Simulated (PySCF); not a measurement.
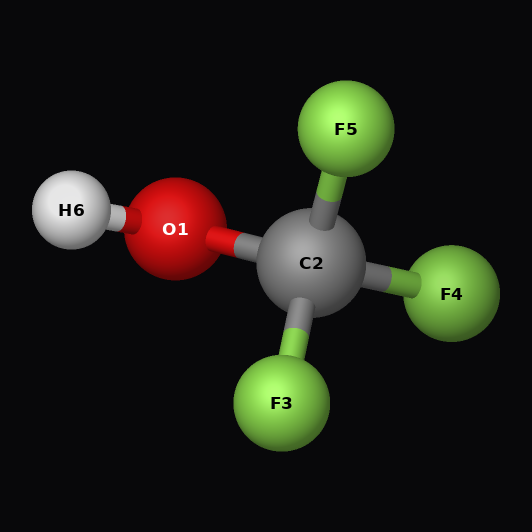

Computed geometry: PBE0-D3(BJ)/def2-SVP optimisation. No frequency run is at hand to confirm it as a minimum. Properties computed with B3LYP/pcJ-1 indirect spin-spin coupling, non-relativistic, gas phase (PySCF 2.14.0). Isotopes: 13C, 19F, 1H, 17O.

Give the spin–spin coupling constants of these pairs, with the number of bonds between them: O1/C2, C2/F4, C2/H6, F4/F5.

```tsv
pair	bonds apart	J (Hz)
O1, C2	1	17.1
C2, F4	1	−321.4
C2, H6	2	−2.9
F4, F5	2	8.5
```

Density functionals are unreliable for couplings to fluorine, so those rows may be far off.

The B3LYP/pcJ-1 indirect spin-spin coupling run behind this (6 atoms in its input) took 16 s (wall time) on one thread of Arm Neoverse N1, with a peak memory of 0.59 GiB. The host was shared, so the time is rough.
